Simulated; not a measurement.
# Formation energy of In_i in InP

An In interstitial, placed in a void with 6 neighbours (In_i) in InP (F4̄3m), in a supercell of 54 atoms. The total energies were computed with HSE06, at geometries from r²SCAN. Formation energies are given with chemical potentials of the pure elements. For In this is the In-rich limit, where the defect costs the least; under P-rich conditions every energy is 0.71 eV higher. The solid line is the lowest formation energy, dotted lines continue each charge state, and the slope is the charge.

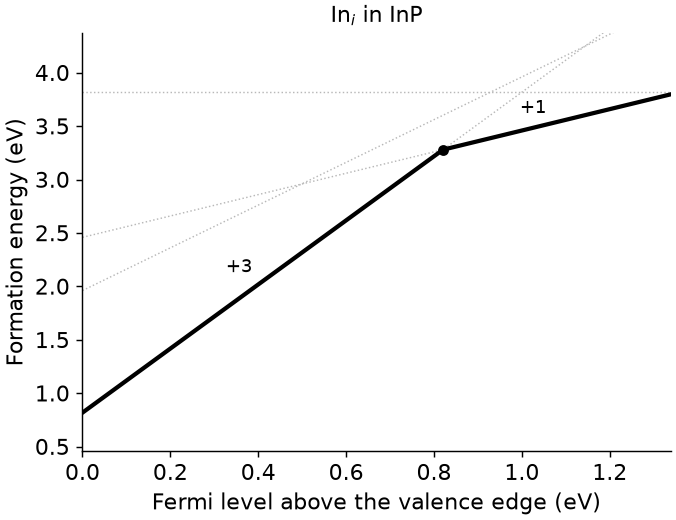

As the Fermi level rises through the gap, the lowest state goes +3 → +1. The transition level is ε(+3/+1) = 0.82 eV, counted from the valence edge. +2 is never the lowest state: the defect goes from +3 straight to +1, which is called negative-U behaviour. ε(+1/0) lies less than 0.2 eV outside the gap, too little to rule it out inside.

| charge state | formation energy at the valence edge (eV) | at the conduction edge (eV) |
| --- | --- | --- |
| +3 | 0.82 | 4.83 |
| +2 | 1.96 | 4.64 |
| +1 | 2.46 | 3.80 |
| 0 | 3.82 | 3.82 |

Charge states from +3 to 0 were run. Only this site was run; in some charge states another one may be lower. Charged states carry corrections for the periodic images and the potential's zero, of up to 1.72 eV. The gap is 1.34 eV in HSE06.

Measured cost of this study's runs, whether or not they are used above, on shared hosts:

| run | level | formula | atoms | charge | k-mesh | cutoff | hardware | wall time |
| --- | --- | --- | --- | --- | --- | --- | --- | --- |
| SCF and fields at the nuclei | HSE06, spin-polarised | In28P27 | 55 | 0 | 2×2×2 | 420 eV | 1 × NVIDIA GB200 (shared by up to 2 runs) with 32 threads of Arm Neoverse V2 | 67 s |
| SCF | HSE06 | In28P27 | 55 | +1 | 2×2×2 | 420 eV | 1 × NVIDIA GB200 (shared by up to 2 runs) with 32 threads of Arm Neoverse V2 | 32 s |
| SCF and fields at the nuclei | HSE06, spin-polarised | In28P27 | 55 | +2 | 2×2×2 | 420 eV | 1 × NVIDIA GB200 (shared by up to 2 runs) with 32 threads of Arm Neoverse V2 | 59 s |
| SCF | HSE06 | In28P27 | 55 | +3 | 2×2×2 | 420 eV | 1 × NVIDIA GB200 (shared by up to 2 runs) with 32 threads of Arm Neoverse V2 | 30 s |
| SCF and bands | HSE06 | InP | 2 | 0 | 6×6×6 | 420 eV | 1 × NVIDIA GB200 (shared by up to 2 runs) with 32 threads of Arm Neoverse V2 | 35 s |
| place-levels (post-processing) | HSE06 | In28P27 | 55 | 0 | – | – | 32 threads of Arm Neoverse V2 | 0.22 s |

Each time is that of one step. Some steps read the files of earlier runs, which need not all be listed here.
